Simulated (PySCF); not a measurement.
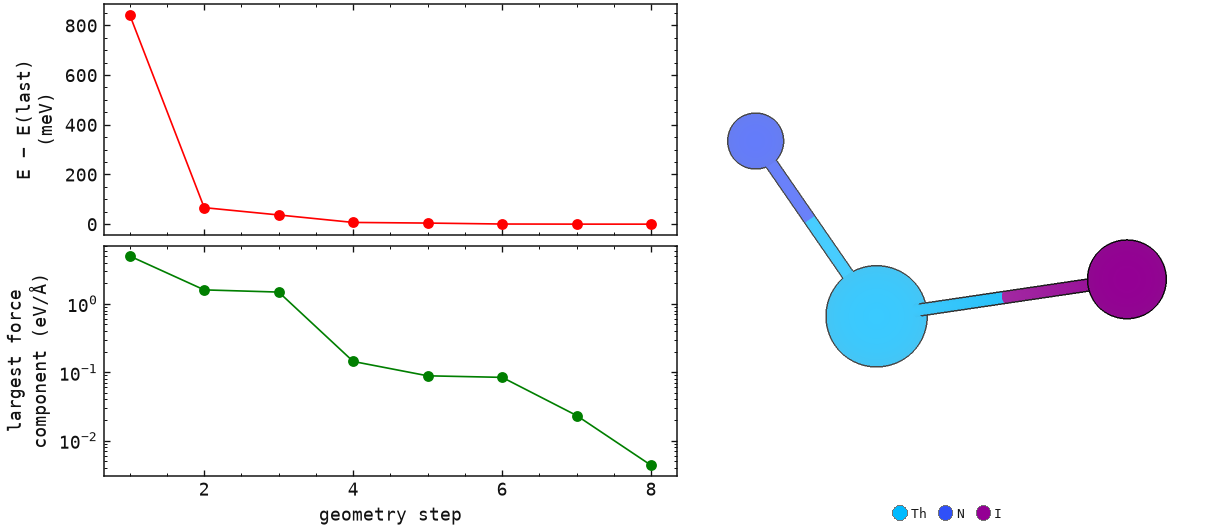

Beside the plot: the molecule at the start.

History of a geometry optimisation. The start has point group Cs, which is kept. A held symmetry can leave a saddle point.

The run: ThNI molecule, by RKS-based B3LYP, Th Stuttgart RSC 1997 with ECP60, N def2-SVP, I def2-SVP with ECP28; non-relativistic Hamiltonian with scalar-relativistic core potentials; density fitting (PySCF).

**How did the optimisation end?**

The optimisation met its thresholds at geometry 8, counting the start as the first. The energy fell by about 840 meV from the first step to the last. The largest force component goes from about 5 eV/Å at the start to 4 × 10⁻³ eV/Å at the end.

**By which step was nine tenths of the energy gained?**

By step 2 of 8.

Cost: the PySCF run behind this (3 atoms in its input) took 24 s on 4 threads (processor not recorded).
